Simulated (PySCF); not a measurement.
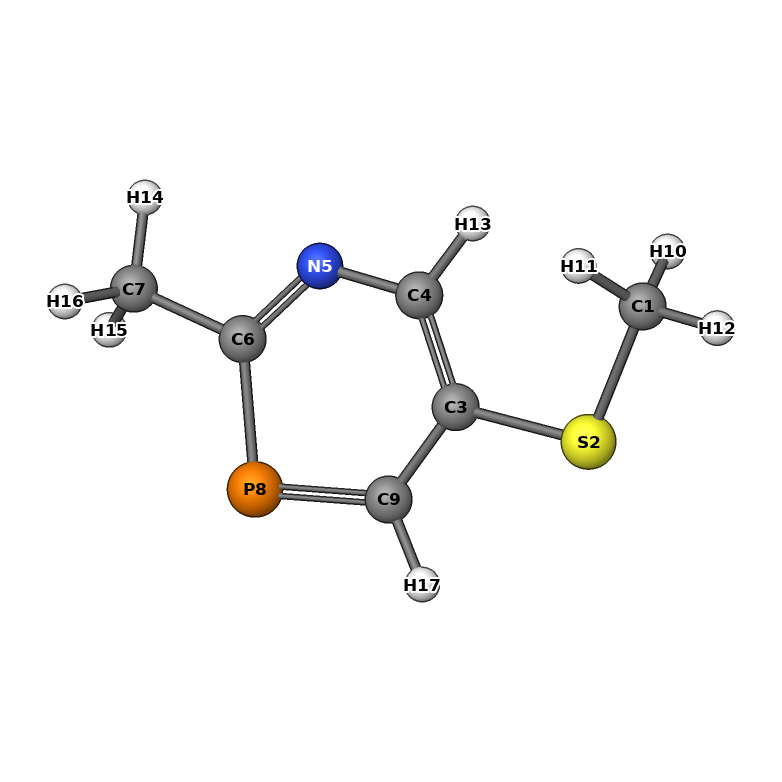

The questions are on Hirshfeld charges. The geometry was computed by an optimisation with GFN2-xTB. No frequency run is at hand to confirm it as a minimum. Level of theory: PBE0/pcSseg-1, gas phase (PySCF 2.14.0).

Give the Hirshfeld charges atom by atom.

```
atom  value (e)
  C1      −0.11
  S2       0.03
  C3      −0.02
  C4       0.00
  N5      −0.15
  C6       0.02
  C7      −0.13
  P8       0.09
  C9      −0.11
 H10       0.05
 H11       0.05
 H12       0.06
 H13       0.05
 H14       0.05
 H15       0.04
 H16       0.05
 H17       0.05
```

The geometry is semi-empirical. Around P such bond lengths and angles can be off by a tenth of an ångström or more and by several degrees, and values that hang on the shape move with them.

Timing: the PBE0/pcSseg-1 NMR shielding run behind this (17 atoms in its input) took 88 s of wall time on one thread (processor not recorded).
